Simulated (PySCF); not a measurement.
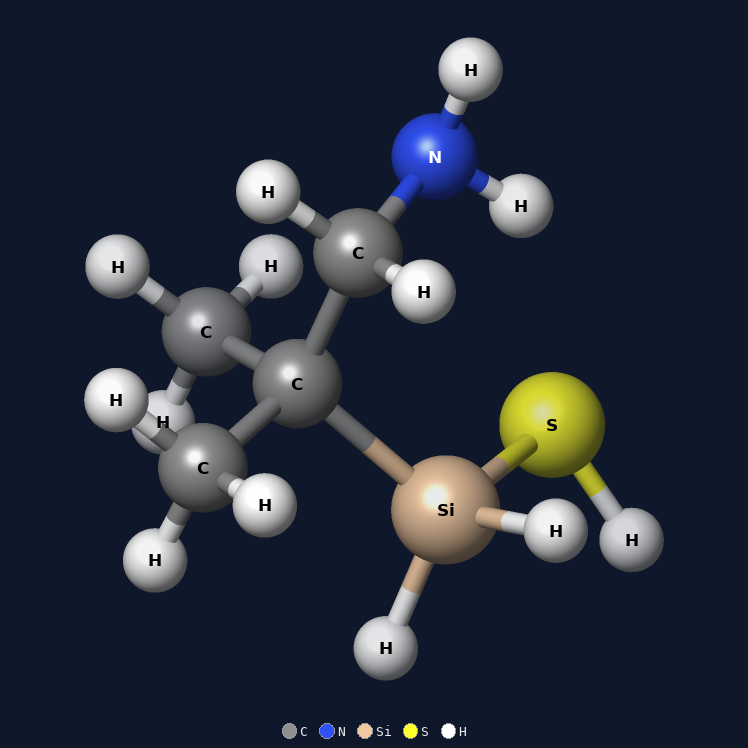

The geometry was computed by an optimisation with GFN2-xTB. No frequency run is at hand to confirm it as a minimum. Method: PBE0/pcSseg-1, gas phase (PySCF 2.14.0).

> What is the HOMO energy (Kohn–Sham orbital)?

−6.79 eV.

> Give the dipole moment at this level.

2.11 D.

> Give the LUMO energy (Kohn–Sham orbital) at this level.

0.50 eV.

The geometry is semi-empirical. Around Si such bond lengths and angles can be off by a tenth of an ångström or more and by several degrees, and values that hang on the shape move with them.

Timing: the PBE0/pcSseg-1 NMR shielding run behind this (20 atoms in its input) needed 58 s of wall time on one thread of Arm Neoverse N1, with a peak memory of 0.9 GiB. The host was shared with other jobs, which can slow a run.
